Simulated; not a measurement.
**Band-structure calculation of LaN**

LaN (slab, 2 atoms in the cell), computed with DFT PBE+D3(BJ), scalar-relativistic, plane waves, PAW, no spin polarisation.

It belongs to a series of runs on one base structure; here: field of -0.20 V/A along the normal, atoms held. Figures and captions count atoms from 1; the log counts them from 0 in places.

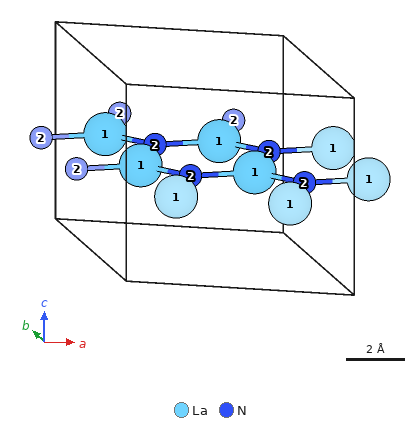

**Figure 1.** The input geometry (ball-and-stick view of the 2 × 2 repeat of the cell, with the vacuum cut short, seen slightly off an axis; neighbours outside the cell are drawn fainter; atoms are numbered from 1 in the order of the input).

**Input**
```yaml
crystal:
  lattice:
    - [4.0248607947, 0.0, 0.0]
    - [-2.0124303973, 3.4856316949, 0.0]
    - [0.0, 0.0, 28.0]
  atoms:
    - { symbol: La, position: [0.3333333333, 0.6666666667, 0.4985512557] }
    - { symbol: "N", position: [0.6666666667, 0.3333333333, 0.5014487443] }
  periodic: [true, true, false]
basis:
  ecutwfc: 420
kpoints:
  mp_grid: { grid: [12, 12, 1] }
  band_path:
    path:
      - [0, 0, 0]
      - [0.5, 0, 0]
      - [0.3333333333333, 0.3333333333333, 0]
      - [0, 0, 0]
    npoints: 8
hamiltonian:
  xc: pbe
  dispersion: d3bj
scf:
  occupations: { method: gaussian, width: 0.1 }
output:
  forces: true
  stress: true
  eigenvalues: true
  write_density: true
  write_potential: true
  elf: true
  volumetric_format: npy
efield:
  axis: 3
  amplitude: -0.2
```

Hardware: 2 threads of Arm Neoverse V2, 24 GiB of memory available, shared host.

Run as:
```bash
dft run input.yaml --threads 2 --pin off --max-ram 4096MiB --backend cpu --events-out ev --progress --plain --runs-dir out
```

**Output**
```
Engine: dft, aarch64-unknown-linux-gnu
Pseudopotentials: kind: paw
Pseudopotential: La, paw, valence charge 11, recommended cutoff 420 eV (normal), La.paw
Pseudopotential: N, paw, valence charge 5, recommended cutoff 420 eV (normal), N.paw
Functional definition: PBE
  parameter kappa = 0.804
  parameter beta = 0.06672455060314922
  exchange = pbe_x(kappa = kappa, mu = beta*pi^2/3)
  correlation = pbe_c(beta = beta)
Crystal: 2 atoms, lattice volume = 392.817 Å³
Basis set: ecut = 420 eV, 7701 PW (Γ), exchange–correlation on 54×54×384 points (8 copies of the dense FFT grid, shifted against one another)
Bands: 12, of which v1, the nominal top of the filled ones, is band 8 counted from 1 (7 counted from 0)
Symmetry: 6 space group operations
Space group: P3m1 (ITA 156), of the structure as read, at distance tolerance 7.3e-5 Å
k-points: 19 of 144 (time reversal used)
Non-local potential: La, projectors of the file, l = 0: 3, l = 1: 2, l = 2: 2, l = 3: 3
Non-local potential: N, projectors of the file, l = 0: 2, l = 1: 2, l = 2: 1
PAW form: soft (Blöchl's): semilocal exchange-correlation on the pseudo side does not see the compensation charge
PAW one-centre angular grid: La, 590 points (default); XC on 64 Gauss nodes
PAW one-centre angular grid: N, 110 points (default); XC on 64 Gauss nodes
Initial density: superposition of atomic densities (neutral atoms: chi_scale 0, normalization atom, screened)
Initial wavefunctions: pseudopotential atomic-orbital guess
Functional: x = pbe(κ = 0.804, μ = 0.2195149727645171), c = pbe(β = 0.06672455060314922)
SCF iter   1: F=—  HF=-6641.992298 eV  |F-HF|=—  |Δ(HF+E_count)|=         —  Δρ=5.81e-2  dr2=2.31e1  ethr=3.10e-3  p=-0.061 e·Å  V_vac-E_F(+/−)=7.01/9.31 eV  ⟨swp⟩=8.3  Hψ=1790  notcnv=0
efield: sawtooth ramp at fractional position 0.7857 (placed from the atoms, in the widest stretch of the axis that holds none; the zero of the levels goes with the place), width 0.4286; the density the first Hamiltonian is built on has a dipole p = -0.061 e·Å; `efield.dipole_correction` is off, so that where the cell repeats along the axis the dipole's images put a field D = -2.79e-2 V/Å through it; the planar-averaged density in the ramp window peaks in size at 1.6e-7 e/Å³
preconditioner: auto → none  [insulator: Δε(μ)=5.053 eV  Ē_g=12.632 eV  σ=0.100 eV  W_gap=1.00  n_scr=14 (ndim 8)  ℏωp=6.5 eV  f_vac=0.756  D(μ)=0.00/eV (n_scr^D=0)  ε∞_Penn≈1.3]
SCF iter   2: F=—  HF=-6641.977235 eV  |F-HF|=—  |Δ(HF+E_count)|=   1.51e-2  Δρ=8.42e-2  dr2=3.84e1  ethr=3.10e-3  p=-0.125 e·Å  V_vac-E_F(+/−)=1.53/3.01 eV  ⟨swp⟩=6.1  Hψ=1054  notcnv=0
preconditioner: auto → LDOS  [metal: Δε(μ)=0.026 eV  Ē_g=3.638 eV  σ=0.100 eV  W_gap=0.14  n_scr=14 (ndim 8)  ℏωp=5.3 eV  f_vac=0.783  D(μ)=3.53/eV (n_scr^D=10)  β→1.0]
SCF iter   3: F=—  HF=-6636.024139 eV  |F-HF|=—  |Δ(HF+E_count)|=    5.95e0  Δρ=1.46e-2  dr2=1.13e0  ethr=3.10e-3  p=-0.082 e·Å  V_vac-E_F(+/−)=3.34/5.37 eV  ⟨swp⟩=4.4  Hψ=841  notcnv=0
SCF iter   4: F=—  HF=-6635.764556 eV  |F-HF|=—  |Δ(HF+E_count)|=   2.60e-1  Δρ=9.41e-3  dr2=6.48e-1  ethr=3.10e-3  p=-0.056 e·Å  V_vac-E_F(+/−)=1.39/3.76 eV  ⟨swp⟩=11.9  Hψ=1549  notcnv=0  defer=13
SCF iter   5: F=—  HF=-6635.683074 eV  |F-HF|=—  |Δ(HF+E_count)|=   8.15e-2  Δρ=5.83e-3  dr2=3.12e-1  ethr=3.10e-3  p=-0.062 e·Å  V_vac-E_F(+/−)=1.44/3.73 eV  ⟨swp⟩=5.7  Hψ=581  notcnv=0  defer=5
SCF iter   6: F=—  HF=-6635.631372 eV  |F-HF|=—  |Δ(HF+E_count)|=   5.17e-2  Δρ=2.61e-3  dr2=6.90e-2  ethr=1.95e-3  p=-0.072 e·Å  V_vac-E_F(+/−)=1.19/3.36 eV  ⟨swp⟩=3.6  Hψ=449  notcnv=0  defer=1
SCF iter   7: F=—  HF=-6635.623053 eV  |F-HF|=—  |Δ(HF+E_count)|=   8.32e-3  Δρ=8.99e-4  dr2=6.82e-3  ethr=4.31e-4  p=-0.085 e·Å  V_vac-E_F(+/−)=1.11/3.11 eV  ⟨swp⟩=4.1  Hψ=472  notcnv=0
SCF iter   8: F=—  HF=-6635.625863 eV  |F-HF|=—  |Δ(HF+E_count)|=   2.81e-3  Δρ=1.44e-3  dr2=2.23e-2  ethr=4.26e-5  p=-0.102 e·Å  V_vac-E_F(+/−)=1.04/2.82 eV  ⟨swp⟩=3.9  Hψ=579  notcnv=0  defer=3
SCF iter   9: F=—  HF=-6635.621990 eV  |F-HF|=—  |Δ(HF+E_count)|=   3.87e-3  Δρ=3.04e-4  dr2=4.11e-4  ethr=4.26e-5  p=-0.097 e·Å  V_vac-E_F(+/−)=1.19/3.02 eV  ⟨swp⟩=3.5  Hψ=476  notcnv=0
SCF iter  10: F=—  HF=-6635.621894 eV  |F-HF|=—  |Δ(HF+E_count)|=   9.63e-5  Δρ=1.04e-4  dr2=1.52e-4  ethr=2.57e-6  p=-0.094 e·Å  V_vac-E_F(+/−)=1.17/3.04 eV  ⟨swp⟩=2.8  Hψ=485  notcnv=0
SCF iter  11: F=—  HF=-6635.621871 eV  |F-HF|=—  |Δ(HF+E_count)|=   2.29e-5  Δρ=4.24e-5  dr2=2.53e-5  ethr=9.51e-7  p=-0.096 e·Å  V_vac-E_F(+/−)=1.17/3.02 eV  ⟨swp⟩=2.1  Hψ=339  notcnv=0
SCF iter  12: F=—  HF=-6635.621912 eV  |F-HF|=—  |Δ(HF+E_count)|=   4.14e-5  Δρ=7.92e-6  dr2=4.88e-7  ethr=1.58e-7  p=-0.097 e·Å  V_vac-E_F(+/−)=1.18/3.01 eV  ⟨swp⟩=2.9  Hψ=393  notcnv=0
SCF iter  13: F=—  HF=-6635.621912 eV  |F-HF|=—  |Δ(HF+E_count)|=   3.52e-8  Δρ=3.71e-6  dr2=1.30e-7  ethr=6.25e-10  p=-0.097 e·Å  V_vac-E_F(+/−)=1.18/3.01 eV  ⟨swp⟩=29.6  Hψ=4593  notcnv=0
SCF iter  14: F=-6635.621912 eV  HF=-6635.621912 eV  |F-HF|=6.54e-9  |Δ(HF+E_count)|=  5.94e-10  Δρ=1.12e-6  dr2=1.03e-8  ethr=6.25e-10  p=-0.097 e·Å  V_vac-E_F(+/−)=1.18/3.01 eV  ⟨swp⟩=14.3  Hψ=1927  notcnv=0
SCF 1 converged in 14 iterations: F = -6635.621912 eV  dr2 = 1.03e-8
  greatest PAW one-centre occupation: 0.970 electrons in one spin orbital (limit 2), on the La atom at site 0 (counted from 0), in its partial waves of l = 0
```

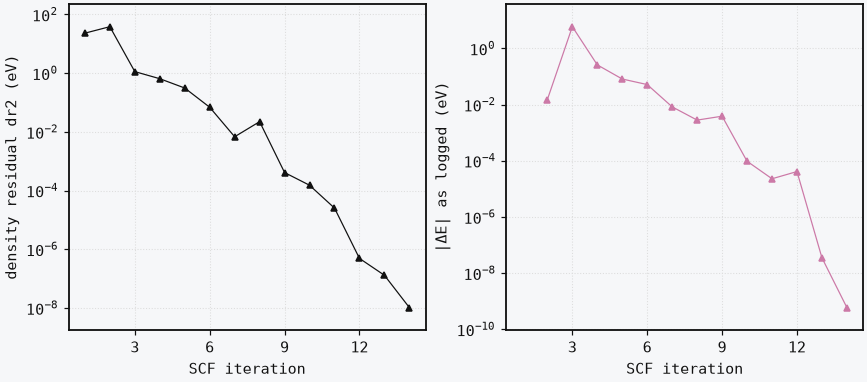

**Figure 2.** Convergence of the self-consistent field: density residual dr2 and size of the energy change against the SCF iteration. The residual comes down, with one marked jump up, by a factor of about 3, at step 8.

```
NSCF: frozen V_eff on 25 k-points
efield: sawtooth ramp at fractional position 0.7857 (kept from the solve that this one continues, or follows in the run), width 0.4286; the density the first Hamiltonian is built on has a dipole p = -0.097 e·Å; `efield.dipole_correction` is off, so that where the cell repeats along the axis the dipole's images put a field D = -4.49e-2 V/Å through it; the planar-averaged density in the ramp window peaks in size at 5.3e-6 e/Å³
SCF converged after 14 iterations
Free energy (F): -6635.621912 eV
Harris-Foulkes:  -6635.621912 eV  (|F-HF|=6.54e-9)
Internal energy: -6635.615955 eV  (E = F + TS)
E sigma→0 (E₀):  -6635.618934 eV
Entropy (-TS):   -0.005957 eV (-2.978 meV/atom)
Fermi energy:    -2.148992 eV
Dipole field:    D = -0.044894 V/Å  (p = -0.097458 e·Å, saw-weighted)
Work function:   not extracted (applied field tilts the vacuum); planar V_es + V_field profile in the machine report
Levels:          The Fermi level and band energies are counted from a zero that moves with the ramp; work functions are not
--- Per-component energies (eV) ---
  E_band       = -227.129123
  E_kinetic    = 322.212152
  E_local      = -11075.698799  (includes V_loc(G=0)·N_el)
  E_nonlocal   = 143.143103
  E_hartree    = 5344.990508
  E_xc         = -199.181780
  E_vxc        = -223.436642  (∫ρ·V_xc dr)
  E_paw        = -5544.453249  (= ΣΔE_a)
  E_vpaw       = -83.353036  (= ΣTr[D̂ρ^β])
  E_aug_tail   = 0.000091  (compensation charges beyond the density's cutoff)
  E_efield     = -0.019492  (sawtooth field / dipole correction)
  E_vefield    = 0.029186  (∫n·V_field dr)
  E_ewald      = 4373.584609
  E_disp       = -0.193098  (pairwise vdW)
  E_smearing   = -0.005957  (= −TS)
  E_closure    = -0.000000  (closes the sum)
  Σ components = -6635.621912   (vs F -6635.621912, Δ=0.00e0)
--- Forces (eV/Å), atoms counted from 1 ---
  atom   1  La     0.00000000     0.00000000    -0.07330644
  atom   2  N      0.00000000    -0.00000000     0.07331699
  max |Σ_I F_I| component: 1.06e-5 eV/Å
--- 2D stress c σ (N/m, compression-positive) ---
        0.029228      -0.000000       0.000000
        0.000000       0.029228       0.000000
        0.000000       0.000000       0.000000
  P = ½ c Tr σ = 0.0292 N/m
--- Band table (eV; the first three rows and the last of 19) ---
  k-point 0: bands = ["-34.0415", "-18.1380", "-17.5598", "-17.5598", "-14.4647", "-4.8195", "-4.8195", "-3.5917", "-2.2319", "-0.9439", "-0.3894", "-0.0518"]
  k-point 1: bands = ["-34.0356", "-18.1310", "-17.7239", "-17.5764", "-14.2833", "-4.8367", "-4.7144", "-3.6539", "-2.1414", "-0.8675", "-0.3119", "0.0448"]
  k-point 2: bands = ["-34.0193", "-18.1336", "-18.0784", "-17.6213", "-13.8648", "-4.8317", "-4.4155", "-3.8171", "-1.8912", "-0.6419", "-0.0891", "0.2597"]
  k-point 18: bands = ["-33.9399", "-19.1435", "-18.1169", "-18.0052", "-12.3324", "-4.4000", "-4.1887", "-2.0721", "-0.7380", "-0.4225", "0.2683", "0.7366"]
```

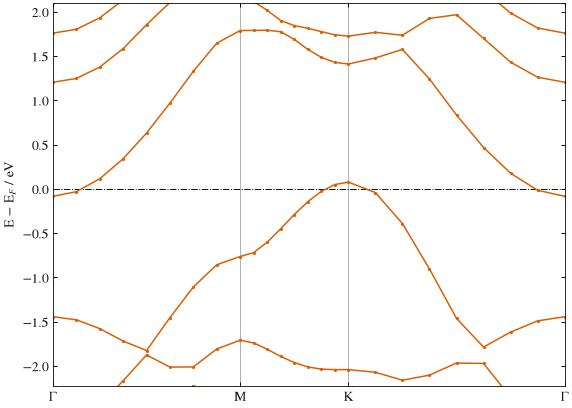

**Figure 3.** Band structure along Γ–M–K–Γ, with energies from the Fermi level. Bands cross the Fermi level: a metal at this level of theory.

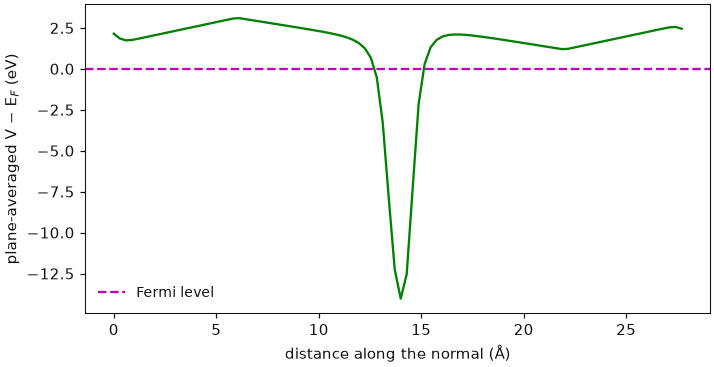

**Figure 4.** Plane average of the electrostatic potential energy of an electron across the cell, from the Fermi level.

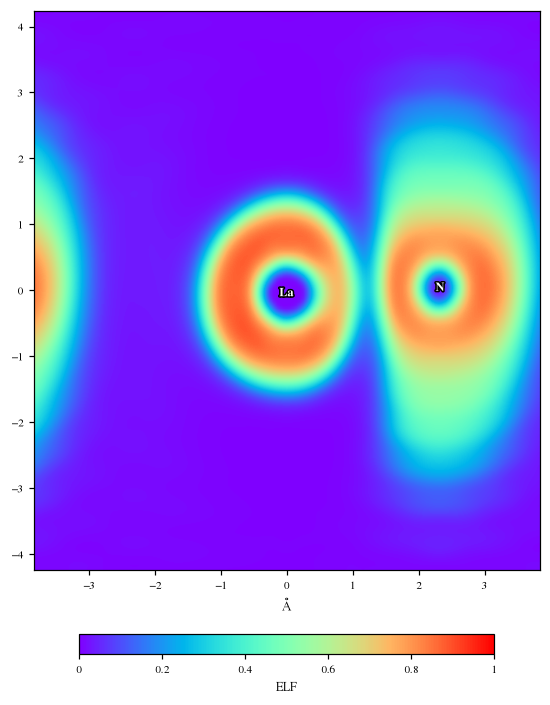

**Figure 5.** Electron localisation function on the (110) plane of the calculation cell, a cut from vacuum to vacuum. The section cuts through La and N sites. La–N (2.33 Å): the ELF peaks at about 0.85 in the valence shell of N, 0.6 Å from its nucleus, and drops to about 0.30 between the two atoms; a polar contact without a shared pair, in a metal. The strong features right at La lie inside the PAW spheres (semicore, d or f shells) and say nothing about bonding. The fields are those of the smooth PAW valence density.

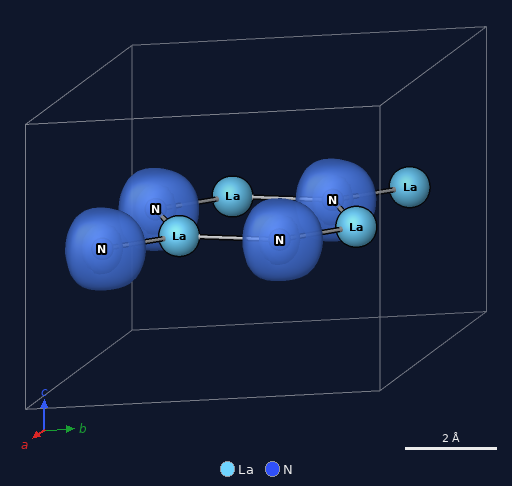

**Figure 6.** Isosurface of the electron localisation function at 0.75 (blue), seen slightly off an axis. Core shells and regions of very low density are left out. Sticks mark near contacts. Counts are for one cell; the picture repeats the cell along the surface. Along the contacts the grid gives the following. La–N (2.33 Å): the ELF peaks at about 0.85 in the valence shell of N, 0.6 Å from its nucleus, and drops to about 0.30 between the two atoms; a polar contact without a shared pair, in a metal.

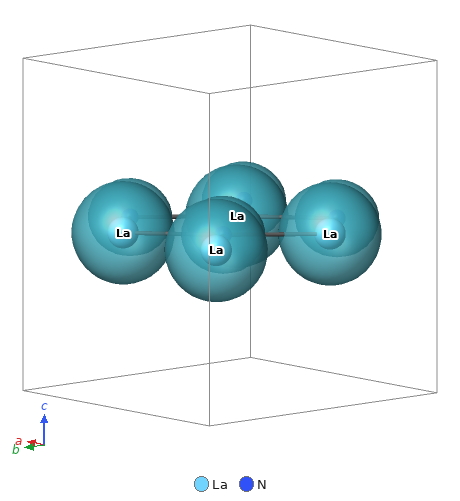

**Figure 7.** Isosurface of the valence charge density (pseudo) at 0.8 e/Å³ (cyan), seen at an oblique angle. Sticks mark near contacts. At this value the density breaks into separate islands; it holds about 55 % of the electrons treated as valence (semicore included). It is pinched off along the La–N (2.33 Å) contacts. On the grid the lowest density along these lines, outside the cores, is 0.56 e/Å³ (La–N, 2.33 Å).

**Results in brief**

| quantity | value |
| --- | --- |
| outcome | converged |
| electrons treated | 16 |
| free energy | −6635.6219 eV |
| Fermi energy | −2.149 eV |
| gap on the k-point mesh | none (metallic) |
| largest force (length of the vector) | 0.073 eV/Å |
| wall time | 12 s (CPU time 24 s) |
| peak memory | 0.53 GiB |
